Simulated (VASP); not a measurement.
# Electron bands of Br-terminated Si(111)

Br-terminated Si(111) as a slab 17 Å thick, a = 3.867 Å in the plane. The bands below were taken from a PBE calculation by VASP (a plane-wave cutoff of 320 eV and 9 × 9 × 1 k-points). Dots are the computed points. Zero is the top of the valence band.

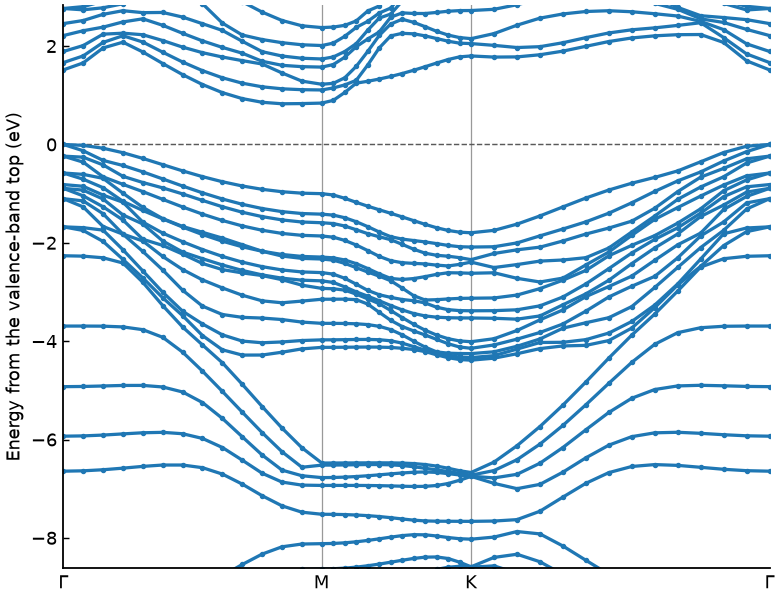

Along this path the valence-band top lies at Γ and the conduction-band bottom between M and Γ (about 15 % of the way from M). That makes an indirect gap of 0.83 eV. Vertical transitions start at 1.52 eV, at Γ. The top valence bands (18 of them) reach down to −7.7 eV. Its gap isn't that of the bulk: the slab is thin and has surfaces. The run leaves out spin–orbit coupling, which splits some of these bands by up to a few tenths of an eV.

The run (VASP, SCF and bands, PBE, Si10HBr, 12 atoms, k-mesh 9×9×1, cutoff 320 eV) took 32 s on 4 MPI ranks of Intel Xeon 6975P-C (Granite Rapids), shared host.
